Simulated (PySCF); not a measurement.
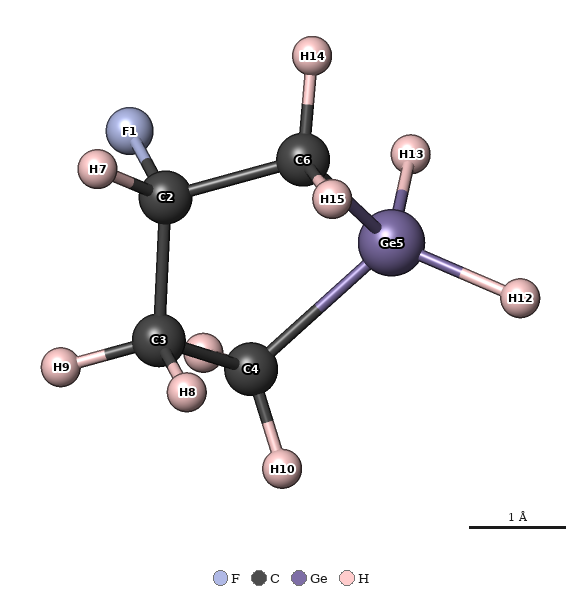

The input geometry (ball-and-stick view, seen at a tilt; atoms are numbered from 1 in the order of the input). Sticks mark near contacts.

**NMR shielding calculation, with input and output: C₄H₉FGe**

C₄H₉FGe, computed with GIAO B3LYP/pcSseg-1 NMR shielding, non-relativistic, gas phase (PySCF 2.14.0).

Some settings of this run were made unusual or wrong on purpose. The geometry comes from this level: GFN2-xTB. Figures and captions count atoms from 1; the log counts them from 0 in places.

**Input file**
```
{"job": {"kind": "nmr", "xc": "B3LYP", "basis": "pcSseg-1", "pop": false, "grid": 0, "scf": {"max_cycle": 71}}, "charge": 0, "multiplicity": 1}
F      0.103892    -0.765603    -1.794161
C      0.427339    -1.087619    -0.480500
C      1.320553     0.021826     0.063058
C      0.547567     1.342338     0.006453
Ge    -1.344450     0.803354     0.271849
C     -0.877230    -1.121127     0.294123
H      0.941739    -2.055299    -0.520971
H      1.576138    -0.233195     1.092611
H      2.242965     0.078176    -0.516981
H      0.921939     2.047041     0.746453
H      0.667758     1.798781    -0.975175
H     -1.982993     1.282364     1.548343
H     -2.257392     1.170893    -0.858712
H     -1.591920    -1.776407    -0.198322
H     -0.700317    -1.497533     1.300020
```

The first line tells a small driver script what to run in PySCF; the rest is the geometry in Å.

Hardware: 1 CPU thread, shared host.

Command:
```bash
OMP_NUM_THREADS=1 python <driver script> task.json out
```

**The program's output**
```
final grid: 13464 points
cycle   1  E = -2334.3312505899  dE = -8.554e-02  |g| = 1.077e+00  |ddm| = 3.487e+00
cycle   2  E = -2334.2342721275  dE =  9.698e-02  |g| = 1.280e+00  |ddm| = 1.351e+00
cycle   3  E = -2334.4462139714  dE = -2.119e-01  |g| = 1.387e-01  |ddm| = 9.072e-01
cycle   4  E = -2334.4491677877  dE = -2.954e-03  |g| = 5.795e-02  |ddm| = 1.221e-01
cycle   5  E = -2334.4495736668  dE = -4.059e-04  |g| = 8.852e-03  |ddm| = 4.097e-02
cycle   6  E = -2334.4495890744  dE = -1.541e-05  |g| = 3.256e-03  |ddm| = 1.013e-02
cycle   7  E = -2334.4495914717  dE = -2.397e-06  |g| = 5.218e-04  |ddm| = 2.914e-03
cycle   8  E = -2334.4495915376  dE = -6.587e-08  |g| = 1.562e-04  |ddm| = 7.027e-04
cycle   9  E = -2334.4495915434  dE = -5.859e-09  |g| = 4.078e-05  |ddm| = 1.840e-04
cycle  10  E = -2334.4495915438  dE = -3.906e-10  |g| = 1.397e-05  |ddm| = 5.238e-05
converged SCF energy = -2334.4495915438

GIAO shielding tensors (ppm)
atom      isotropic    diamagn.    paramagn.     s11        s22        s33       span
  0 F      368.082     478.086    -110.005    336.410    356.143    411.692     75.282
  1 C       81.839     244.339    -162.500     56.931     68.370    120.215     63.284
  2 C      143.958     248.521    -104.563    125.804    141.986    164.084     38.280
  3 C      174.822     247.964     -73.142    158.179    176.429    189.857     31.679
  4 Ge    1428.322    2753.966   -1325.644   1313.189   1423.126   1548.652    235.462
  5 C      160.150     250.620     -90.469    142.705    151.536    186.210     43.505
  6 H       26.287      29.554      -3.267     23.335     24.733     30.794      7.460
  7 H       30.692      31.230      -0.538     26.516     27.774     37.784     11.268
  8 H       29.318      29.681      -0.364     24.225     27.259     36.469     12.243
  9 H       30.648      29.479       1.169     25.274     27.917     38.754     13.480
 10 H       30.469      29.959       0.510     25.442     27.257     38.708     13.266
 11 H       27.708      29.062      -1.354     21.302     21.825     39.997     18.695
 12 H       27.688      29.287      -1.598     21.254     21.920     39.891     18.637
 13 H       30.195      30.000       0.195     26.056     27.112     37.417     11.361
 14 H       31.116      30.761       0.354     26.495     27.518     39.335     12.840
```

**What the run reported**

```tsv
quantity	value
outcome	converged
total energy	−2334.449592 hartree
HOMO	−7.86 eV
LUMO	0.87 eV
dipole moment	1.73 D
isotropic shielding, F	368.1 ppm
isotropic shielding, C	81.8 to 174.8 ppm
isotropic shielding, Ge	1428.3 ppm
isotropic shielding, H	26.3 to 31.1 ppm
wall time	11 s
peak memory	0.74 GiB
```

**What went wrong**

Some settings of this run were drawn to be unusual or wrong; see grid = 0. It converged; results that depend on the unusual settings are not reference values. Spin–orbit coupling is left out, which matters for the heavy atoms.

Hardware: one thread of Arm Neoverse V2. The machine was shared with other jobs.
